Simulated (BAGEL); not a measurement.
# B3PH6 (SMILES BP(B)B) at HF/6-31G(d) (density fitting with qzvpp-jkfit, spherical functions)

Aim: the electronic atomisation energy of B3PH6 at HF/6-31G* (density fitting with qzvpp-jkfit, spherical functions), from 4 runs. 

Program for the calculation: BAGEL 1.2.2.

9 further runs of the same task are left out: 9 set aside as unsound or not needed.

### 1 The molecule

B3PH6 has 10 atoms, charge 0, and is taken as a singlet. As SMILES, `BP(B)B`. Geometry: relaxed at GFN2-xTB.

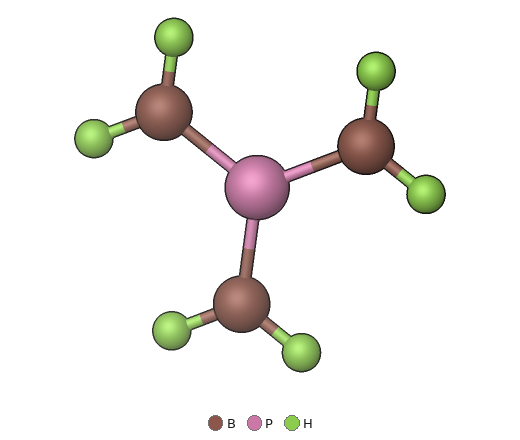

Viewed from a chosen angle; boron brown, phosphorus pink, hydrogen green.

### 2 The energy at HF/6-31G(d) (density fitting with qzvpp-jkfit, spherical functions)

input.json reads:

```json
{ "bagel" : [

{
  "title" : "molecule",
  "basis" : "6-31gs.json",
  "df_basis" : "qzvpp-jkfit",
  "angstrom" : true,
  "geometry" : [
    { "atom" : "B", "xyz" : [   -1.723200,   -0.026900,   -0.590170 ] },
    { "atom" : "P", "xyz" : [    0.000460,   -0.001380,   -0.000500 ] },
    { "atom" : "B", "xyz" : [    1.269060,    0.914680,   -0.933440 ] },
    { "atom" : "B", "xyz" : [    0.453890,   -0.887210,    1.524840 ] },
    { "atom" : "H", "xyz" : [   -2.014710,    0.540090,   -1.570820 ] },
    { "atom" : "H", "xyz" : [   -2.539700,   -0.615390,    0.005320 ] },
    { "atom" : "H", "xyz" : [    2.376550,    0.934060,   -0.556470 ] },
    { "atom" : "H", "xyz" : [    0.978570,    1.482320,   -1.913510 ] },
    { "atom" : "H", "xyz" : [   -0.360010,   -1.472900,    2.126880 ] },
    { "atom" : "H", "xyz" : [    1.559090,   -0.867360,    1.907880 ] }
  ]
},
{ "title" : "hf" },
{ "title" : "print", "file" : "orbitals.molden", "orbitals" : true }

]}
```

The basis set 6-31G* is read from a file made from the Basis Set Exchange's data (not shown).

Started as:

```sh
$ BAGEL_NUM_THREADS=1 BAGEL input.json > input.out
```

Standard output:

```text
* using 1 threads per process

  ===============================================================
  ===============================================================

  *** Geometry ***

  { "atom" : "B", "xyz" : [     -3.256376,     -0.050834,     -1.115260 ] },
  { "atom" : "P", "xyz" : [      0.000869,     -0.002608,     -0.000945 ] },
  { "atom" : "B", "xyz" : [      2.398176,      1.728495,     -1.763946 ] },
  { "atom" : "B", "xyz" : [      0.857728,     -1.676584,      2.881530 ] },
  { "atom" : "H", "xyz" : [     -3.807250,      1.020622,     -2.968420 ] },
  { "atom" : "H", "xyz" : [     -4.799337,     -1.162919,      0.010053 ] },
  { "atom" : "H", "xyz" : [      4.491029,      1.765118,     -1.051576 ] },
  { "atom" : "H", "xyz" : [      1.849229,      2.801179,     -3.616010 ] },
  { "atom" : "H", "xyz" : [     -0.680320,     -2.783378,      4.019221 ] },
  { "atom" : "H", "xyz" : [      2.946253,     -1.639073,      3.605371 ] },

  Number of auxiliary basis functions:      461

  Since a DF basis is specified, we compute 2- and 3-index integrals:
    o Being stored without compression. Storage requirement is 0.019 GB

  Number of basis functions:       72
  Number of electrons      :       36

    * METHOD: MOLECULE                             0.17

  *** RHF ***

  === Nuclear Repulsion ===
   120.5265896281

      * DIIS with orbital gradients will be used.

  === RHF iteration (6-31gs.json) ===
      0       -418.16051253          0.01039017           0.04
      1       -418.22440952          0.00285384           0.04
      2       -418.23035366          0.00042688           0.04
      3       -418.23049574          0.00012336           0.04
      4       -418.23051268          0.00003027           0.04
      5       -418.23051382          0.00000683           0.04
      6       -418.23051389          0.00000119           0.04
      7       -418.23051389          0.00000016           0.04
      8       -418.23051389          0.00000004           0.04
      9       -418.23051389          0.00000001           0.04
     10       -418.23051389          0.00000000           0.04
    * SCF iteration converged.

    * Permanent dipole moment:
           (    0.000849,    -0.001574,    -0.000270) a.u.

    * METHOD: HF                                   0.53

    * METHOD: PRINT                                0.02

  ===============================================================
```

Wall time 0.98 s (1 thread of AMD EPYC 9R14 (Zen 4), shared host); peak memory 0.098 GiB.

### 3 The B atom at the same level

input.json reads:

```json
{ "bagel": [

{
  "title": "molecule",
  "basis": "6-31gs.json",
  "df_basis": "qzvpp-jkfit",
  "angstrom": true,
  "geometry": [
    { "atom": "B", "xyz": [       0.000000,       0.000000,       0.000000 ] }
  ]
},

{
  "title": "uhf",
  "nopen": 1
},

{
  "title": "print",
  "file": "orbitals.molden",
  "orbitals": true
}

]}
```

The basis set 6-31G* is read from a file made from the Basis Set Exchange's data (not shown).

Run the same way, it converges to -24.52197 Eh (log not shown).

### 4 The H atom, same level

calc.json reads:

```json
{ "bagel": [

{
  "title": "molecule",
  "basis": "6-31gs.json",
  "df_basis": "qzvpp-jkfit",
  "angstrom": true,
  "geometry": [
    { "atom": "H", "xyz": [    0.000000,    0.000000,    0.000000 ] }
  ]
},
{
  "title": "uhf",
  "nopen": 1
},
{
  "title": "print",
  "file": "orbitals.molden",
  "orbitals": true
}

]}
```

The basis set 6-31G* is read from a file made from the Basis Set Exchange's data (not shown).

Run the same way, it converges to -0.49823 Eh (log not shown).

### 5 The P atom

input.json reads:

```json
{ "bagel": [

{
  "title": "molecule",
  "basis": "6-31gs.json",
  "df_basis": "qzvpp-jkfit",
  "angstrom": "true",
  "geometry": [
    { "atom": "P", "xyz": [    0.000000,    0.000000,    0.000000 ] }
  ]
},
{
  "title": "uhf",
  "nopen": 3
},
{
  "title": "print",
  "file": "orbitals.molden",
  "orbitals": "true"
}

]}
```

The basis set 6-31G* is read from a file made from the Basis Set Exchange's data (not shown).

Run the same way, it converges to -340.68904 Eh (log not shown).

### 6 Results

Level: HF/6-31G* (density fitting with qzvpp-jkfit, spherical functions).

| quantity | value |
| --- | --- |
| molecule: total energy | -418.23051 Eh |
| molecule: dipole moment | 0.00 D |
| molecule: HOMO energy | -9.64 eV |
| molecule: LUMO energy | 1.73 eV |
| molecule: HOMO–LUMO gap | 11.36 eV |
| B atom: total energy | -24.52197 Eh |
| B atom: dipole moment | 0.00 D |
| B atom: ⟨S²⟩ | 0.754 |
| H atom: total energy | -0.49823 Eh |
| H atom: dipole moment | 0.00 D |
| H atom: ⟨S²⟩ | 0.750 |
| P atom: total energy | -340.68904 Eh |
| P atom: dipole moment | 0.00 D |
| P atom: ⟨S²⟩ | 3.750 |
| electronic atomisation energy | 26.835 eV |

Taking the molecule apart into free atoms costs 26.83 eV (619 kcal/mol), before zero-point energy and without spin-orbit coupling. Hartree–Fock lacks the correlation of the bonding pairs, which as a rule makes this value much too low; in minimal bases other errors can mask that.
